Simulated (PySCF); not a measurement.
```xyz
15
charge 0, multiplicity 1
O     4.0545    0.1152   -0.7612
C     3.0564    0.1049   -0.1578
N     2.0559    0.0956    0.4898
Si    0.4123    0.0599    0.9830
C    -0.6028    1.3887    0.1256
C    -1.4114    0.5748   -0.8488
C    -1.3632   -0.7559   -0.7853
C    -0.5000   -1.4140    0.2575
H     0.4207    0.1307    2.4638
H    -1.2479    1.9293    0.8275
H     0.0099    2.1442   -0.3747
H    -2.0272    1.0772   -1.5894
H    -1.9391   -1.3695   -1.4723
H     0.1702   -2.1628   -0.1748
H    -1.1040   -1.9366    1.0076
```

Describe the molecule in this file.

The molecule is C5H7NOSi. As SMILES it reads `O=C=N[SiH]1CC=CC1`. Independent rings (smallest set): 1 of 5 members. Among its groups: alkene, Si–H bond, Si–N bond. This geometry has Cs symmetry. Coordination, clear cases only: 1 C linear; 1 Si tetrahedral; 2 C tetrahedral; 2 C trigonal planar.

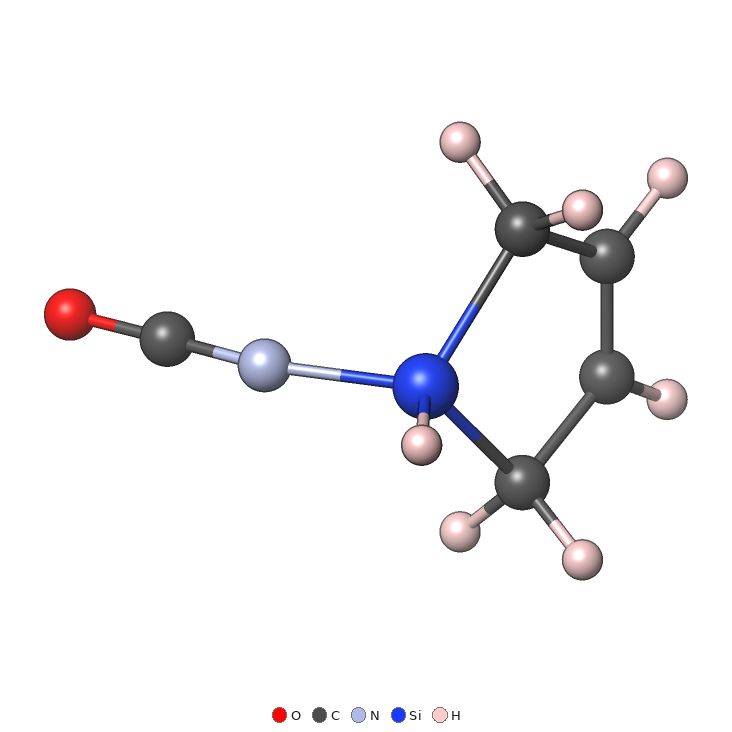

Source: calculation with PySCF.

The WP04/pcSseg-2 NMR shielding run behind this (15 atoms in its input) needed 51 s (wall time) on 2 threads of Intel Xeon Platinum 8488C, with a peak memory of 2.7 GiB. The host was shared with other jobs, which can slow a run.
